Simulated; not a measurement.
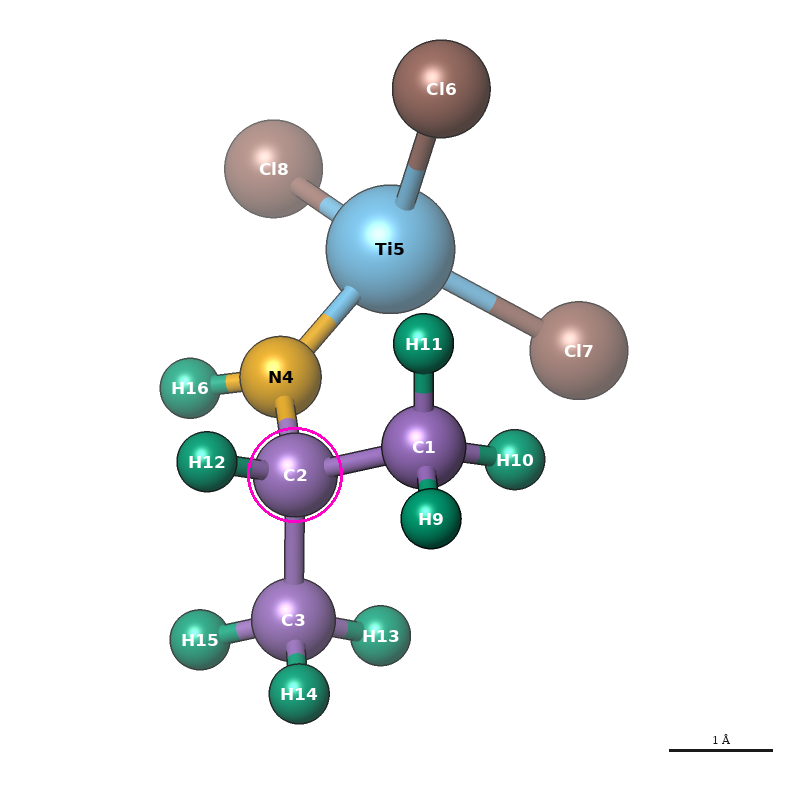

Orthographic view. Distant atoms are faded towards the background colour. Charge 0, singlet. The computed structure is the end point of a PBE0-D4/def2-TZVP optimisation.

> Which atoms are bonded to the circled atom?

The circled atom is C2; it is bonded to C1, C3, N4, H12.

> Of C3 and H14, which is nearer the viewer?

H14; the bond to C3 points away from the viewer, so it looks shorter than its 1.09 Å.

> What is the shortest path along bonds from the circled atom to Cl7?

C2–N4–Ti5–Cl7, 3 bonds; through space the two are 3.96 Å apart.

> Which atom is farthest from the viewer?

Cl8, 3.0 Å behind the mean position.

The PBE0-D4/def2-TZVP relaxation behind this took 73 s of wall time on one NVIDIA H100 GPU, with 5 threads of AMD EPYC 7R13. Shared host and GPU; development build.
